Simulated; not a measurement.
# Changing one interface of ZrN/WS2/TaN, part 2 of 8

Aim: how does a layer inserted at one face change the conductance of ZrN/WS2/TaN? The lower electrode is ZrN rock salt(111), the upper one TaN rock salt(111); the barrier is WS2 3R layers (two layers in the relaxed core). In the first transport cell, after relaxation, the nearest pair of electrode and barrier is N–S at 3.37 Å, at a slant, too long for a bond, at the lower face and Ta–S at 2.66 Å, at a slant, at the upper one. A gap without bonds adds to the barrier. Added layers are forced onto the same net, whatever their own spacing. All share a net of side 3.253 Å, which strains the lower electrode by +0.0 %, the upper one by +4.1 % and the barrier by +2.6 %, against typed lattice constants near PBE's. The first steps treat the bulk electrodes alone.

PBE+D3(BJ) DFT, plane waves, PAW files (the session's first sound run).

So far: The structure; Layer spacing of the electrode, electrode ZrN rock salt(111).

**3. Layer spacing of the electrode, electrode TaN rock salt(111)**

System of this step: TaN. Symmetry: R-3m, No. 166, trigonal system. The conventional cell has a = 3.253 Å, b = 3.253 Å, c = 7.437 Å, α = 90.00°, β = 90.00°, γ = 120.00°. Ta has 6 N at 2.25 Å nearest. Nearest to N lie 6 Ta at 2.25 Å. Farther neighbours and most contacts between anions are not listed.

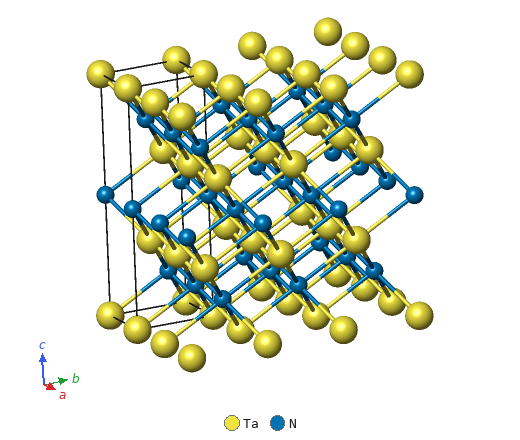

The cell of this step (tantalum yellow, nitrogen blue). Bonds to atoms that aren't drawn are left out. 3×3×1 cells are drawn. Some periodic images of atoms are drawn too.

The electrode is held to the junction's net and relaxed along the normal; its spacing is used for the ideal lead layers.

Contents of input.yaml:

```yaml
crystal:
  lattice:
    - [3.253, 0.0, 0.0]
    - [-1.6265, 2.8171806385, 0.0]
    - [0.0, 0.0, 7.4368966748]
  atoms:
    - { symbol: Ta, position: [0.0, 0.0, 0.0] }
    - { symbol: "N", position: [0.3333333333, 0.6666666667, 0.1666666667] }
    - { symbol: Ta, position: [0.6666666667, 0.3333333333, 0.3333333333] }
    - { symbol: "N", position: [0.0, 0.0, 0.5] }
    - { symbol: Ta, position: [0.3333333333, 0.6666666667, 0.6666666667] }
    - { symbol: "N", position: [0.6666666667, 0.3333333333, 0.8333333333] }
kpoints:
  mp_grid: { grid: [12, 12, 4] }
scf:
  occupations: { method: fermi_dirac, width: 0.1 }
  max_iter: 150
hamiltonian:
  xc: pbe
  dispersion: d3bj
relax:
  f_tol: 0.01
  max_steps: 40
  cell: { fix: [a, b, angles] }
```

Started as:

```bash
$ dft run input.yaml --threads 4 --pin off --max-ram 10240MiB --backend cpu --events-out ev --progress --plain --runs-dir out
```

Numbers of over 12 decimals in the logs are rounded to 6 here.

The program printed:

```text
[...]
Crystal: 6 atoms, lattice volume = 68.154 Å³
Basis set: ecut = 420 eV, 1345 PW (Γ), exchange–correlation on 48×48×100 points (8 copies of the dense FFT grid, shifted against one another)
Bands: 33, of which v1, the nominal top of the filled ones, is band 27 counted from 1 (26 counted from 0)
Symmetry: 36 space group operations
[...]
k-points: 69 of 576
[...]
SCF iter   1: F=—  HF=-30956.181546 eV  |F-HF|=—  |Δ(HF+E_count)|=         —  Δρ=2.64e-3  dr2=2.54e-3  ethr=1.77e-3  ⟨swp⟩=5.5  Hψ=20111  notcnv=0  defer=13
automatic band count: the SCF goes on with 39 bands, as 33 were too few: the levels above may hold too much charge
[...]
SCF iter   2: F=—  HF=-30956.181363 eV  |F-HF|=—  |Δ(HF+E_count)|=   1.83e-4  Δρ=1.57e-3  dr2=1.04e-3  ethr=4.70e-6  ⟨swp⟩=2.0  Hψ=4808  notcnv=0  defer=10
[...]
SCF iter   6: F=-30956.181554 eV  HF=-30956.181554 eV  |F-HF|=4.81e-9  |Δ(HF+E_count)|=   4.06e-8  Δρ=4.97e-6  dr2=1.54e-8  ethr=1.85e-10  ⟨swp⟩=4.0  Hψ=7844  notcnv=0
SCF 1 converged in 6 iterations: F = -30956.181554 eV  dr2 = 1.54e-8
[...]
relax step   1: F+E_penalty+E_count = -30956.18155405 eV  Δ(F+E_penalty+E_count) = +0.000e0 eV  max|allowed force component| = 4.893e-26 eV/Å  Δτ_max = 0.0000 Å  P = -21.636 GPa  Ω = 68.154 Å³  fix = [a, b, alpha, beta, gamma]  reactions: a -24.758, b -24.758 GPa  (6 SCF iters, dr2 threshold 1.00e-7 eV, accepted)
Crystal: 6 atoms, lattice volume = 64.831 Å³
Basis set: ecut = 420 eV, 1283 PW (Γ), exchange–correlation on 48×48×100 points (8 copies of the dense FFT grid, shifted against one another)
Bands: 39, of which v1, the nominal top of the filled ones, is band 27 counted from 1 (26 counted from 0)
[...]
SCF iter   6: F=-30956.308627 eV  HF=-30956.308627 eV  |F-HF|=3.14e-9  |Δ(HF+E_count)|=   1.39e-8  Δρ=2.83e-6  dr2=5.53e-9  ethr=2.90e-10  ⟨swp⟩=2.0  Hψ=8628  notcnv=0
SCF 2 converged in 6 iterations: F = -30956.308627 eV  dr2 = 5.53e-9
relax step   2: F+E_penalty+E_count = -30956.30862665 eV  Δ(F+E_penalty+E_count) = -1.271e-1 eV  max|allowed force component| = 1.374e-25 eV/Å  Δτ_max = 0.0000 Å  P = -7.261 GPa  Ω = 64.831 Å³  energy of the carried Pulay correction = +9.900e-3 eV  fix = [a, b, alpha, beta, gamma]  reactions: a -13.452, b -13.452 GPa  (6 SCF iters, dr2 threshold 6.00e-7 eV, accepted)
Crystal: 6 atoms, lattice volume = 65.661 Å³
Basis set: ecut = 420 eV, 1295 PW (Γ), exchange–correlation on 48×48×100 points (8 copies of the dense FFT grid, shifted against one another)
[...]
SCF iter   6: F=-30956.317443 eV  HF=-30956.317443 eV  |F-HF|=1.49e-10  |Δ(HF+E_count)|=   1.09e-9  Δρ=6.79e-7  dr2=3.07e-10  ethr=1.73e-11  ⟨swp⟩=1.1  Hψ=7327  notcnv=0
SCF 3 converged in 6 iterations: F = -30956.317443 eV  dr2 = 3.07e-10
relax step   3: F+E_penalty+E_count = -30956.31744310 eV  Δ(F+E_penalty+E_count) = -8.816e-3 eV  max|allowed force component| = 8.021e-27 eV/Å  Δτ_max = 0.0000 Å  P = -11.203 GPa  Ω = 65.661 Å³  energy of the carried Pulay correction = +7.384e-3 eV  fix = [a, b, alpha, beta, gamma]  reactions: a -16.482, b -16.482 GPa  (6 SCF iters, dr2 threshold 6.00e-7 eV, accepted)
[...]
relax step   4: F+E_penalty+E_count = -30956.31791774 eV  Δ(F+E_penalty+E_count) = -4.746e-4 eV  max|allowed force component| = 1.397e-26 eV/Å  Δτ_max = 0.0000 Å  P = -10.775 GPa  Ω = 65.568 Å³  energy of the carried Pulay correction = +7.664e-3 eV  fix = [a, b, alpha, beta, gamma]  reactions: a -16.148, b -16.148 GPa  (6 SCF iters, dr2 threshold 6.00e-7 eV, accepted)
[...]
relax step   5: F+E_penalty+E_count = -30956.31249186 eV  Δ(F+E_penalty+E_count) = +5.426e-3 eV  max|allowed force component| = 9.210e-28 eV/Å  Δτ_max = 0.0000 Å  P = -10.916 GPa  Ω = 65.568 Å³  fix = [a, b, alpha, beta, gamma]  reactions: a -16.233, b -16.233 GPa  stress off target by 2.82e-1 GPa on what of the cell is left free  SCF on the basis re-selected at this cell (its energy is not comparable with the rows above)  (6 SCF iters)
[...]
relax step   6: F+E_penalty+E_count = -30956.31265346 eV  Δ(F+E_penalty+E_count) = -1.616e-4 eV  max|allowed force component| = 1.903e-26 eV/Å  Δτ_max = 0.0000 Å  P = -10.724 GPa  Ω = 65.527 Å³  energy of the carried Pulay correction = +1.248e-4 eV  fix = [a, b, alpha, beta, gamma]  reactions: a -16.084, b -16.084 GPa  (6 SCF iters, dr2 threshold 1.98e-7 eV, accepted)
[...]
SCF iter   1: F=—  HF=-30956.312641 eV  |F-HF|=—  |Δ(HF+E_count)|=         —  Δρ=3.71e-6  dr2=1.01e-9  ethr=4.51e-8  ⟨swp⟩=3.2  Hψ=17544  notcnv=0
eigensolver tolerance schedule: the retry pair's looser diagonalisation over-reported the residual by 24107.46 of it (diagonalisation noise at 0.54 of the residual, at the tolerance the schedule requests for it); recorded, not acted on — ethr = c·dr2/N_el stays at c = 1.0e-1
[...]
SCF iter   2: F=—  HF=-30956.312567 eV  |F-HF|=—  |Δ(HF+E_count)|=   7.41e-5  Δρ=2.08e-6  dr2=4.06e-10  ethr=1.87e-12  ⟨swp⟩=3.3  Hψ=6292  notcnv=0
[...]
SCF iter   7: F=-30956.312567 eV  HF=-30956.312567 eV  |F-HF|=1.09e-11  |Δ(HF+E_count)|=  3.64e-12  Δρ=4.50e-9  dr2=4.24e-15  ethr=1.00e-12  ⟨swp⟩=1.1  Hψ=5665  notcnv=0
SCF 7 converged in 7 iterations: F = -30956.312567 eV  dr2 = 4.24e-15
relax step   7: F+E_penalty+E_count = -30956.31256743 eV  Δ(F+E_penalty+E_count) = +8.604e-5 eV  max|allowed force component| = 2.875e-28 eV/Å  Δτ_max = 0.0000 Å  P = -10.726 GPa  Ω = 65.527 Å³  fix = [a, b, alpha, beta, gamma]  reactions: a -16.085, b -16.085 GPa  stress off target by 8.01e-3 GPa on what of the cell is left free  SCF on the basis re-selected at this cell (its energy is not comparable with the rows above)  (7 SCF iters)
[...]
SCF converged after 7 iterations
Free energy (F): -30956.312567 eV
[...]
Internal energy: -30956.220131 eV  (E = F + TS)
E sigma→0 (E₀):  -30956.266349 eV
Entropy (-TS):   -0.092437 eV (-15.406 meV/atom)
Fermi energy:    20.988116 eV
[...]
--- Stress (GPa, compression-positive) ---
      -16.084609       0.000000      -0.000000
       -0.000000     -16.084609       0.000000
        0.000000       0.000000      -0.008007
  P = ⅓ Tr σ = -10.7257 GPa (-107.257 kbar)
--- Relaxed structure (5 steps of the walk, 5 accepted, 2 SCFs on fresh bases) ---
[...]
cell:  # Å, volume = 65.5266 Å³
    - [3.253000, 0, 0]
    - [-1.626500, 2.817181, 0]
    - [0, 0, 7.150211]
  atoms:
    - { symbol: Ta, position: [0, 0, 0] }
    - { symbol: N, position: [0.333333, 0.666667, 0.166667] }
    - { symbol: Ta, position: [0.666667, 0.333333, 0.333333] }
    - { symbol: N, position: [0, 0, 0.500000] }
    - { symbol: Ta, position: [0.333333, 0.666667, 0.666667] }
    - { symbol: N, position: [0.666667, 0.333333, 0.833333] }
```

It took 12 s on 4 threads of Arm Neoverse V2, shared host; peak memory 0.47 GiB; 45 s of CPU time.

Step by step:

| step | energy less that of the first step (eV) | largest force component (eV/Å) | pressure (GPa) | volume (Å³) |
| --- | --- | --- | --- | --- |
| 1 | 0.0000 | 0.0000 | -21.64 | 68.15 |
| 2 | -0.1271 | 0.0000 | -7.26 | 64.83 |
| 3 | -0.1359 | 0.0000 | -11.20 | 65.66 |
| 4 | -0.1364 | 0.0000 | -10.77 | 65.57 |
| 5* | -0.1309 | 0.0000 | -10.92 | 65.57 |
| 6 | -0.1311 | 0.0000 | -10.72 | 65.53 |
| 7* | -0.1310 | 0.0000 | -10.73 | 65.53 |

Relaxation steps marked * repeat the geometry before them on a plane-wave basis chosen anew for their cell, so energy and pressure can jump there.

The run keeps the 36 symmetry operations that it works with, so distortions that break them were not tested.

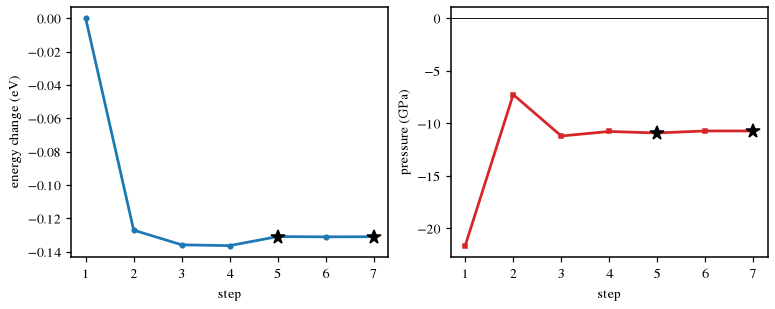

Energy and pressure along the relaxation. Stars mark steps on a basis chosen anew.

```csv
"conventional cell, symmetrised",before,after,change
a (Å),3.253,3.253,-0.0 %
b (Å),3.253,3.253,-0.0 %
c (Å),7.437,7.150,-3.9 %
volume (Å³/atom),11.36,10.92,-3.9 %
```

Final coordinates:

```xyz
6
Lattice="3.2530 0.0000 0.0000 -1.6265 2.8172 0.0000 0.0000 0.0000 7.1502" Properties=species:S:1:pos:R:3 pbc="T T T"
Ta    0.0000    0.0000    0.0000
N     0.0000    1.8781    1.1917
Ta    1.6265    0.9391    2.3834
N     0.0000    0.0000    3.5751
Ta    0.0000    1.8781    4.7668
N     1.6265    0.9391    5.9585
```

This step gave:

```yaml
free_energy: -30956.3126 eV
fermi_energy: 20.99 eV
pressure: -10.73 GPa
```

The cell shrank by 3.9 % in volume.

(Continued in part 3 of 8.)

[Logs are printed without paths, hosts, clocks, repeated set-up lines and the standing remarks that a program may print on its own settings, such as how far it seeks lower states.]

[Hosts, paths, dates, database ids (printed as entryN), source tags and the programs' standing remarks are cut or masked in the printed files.]
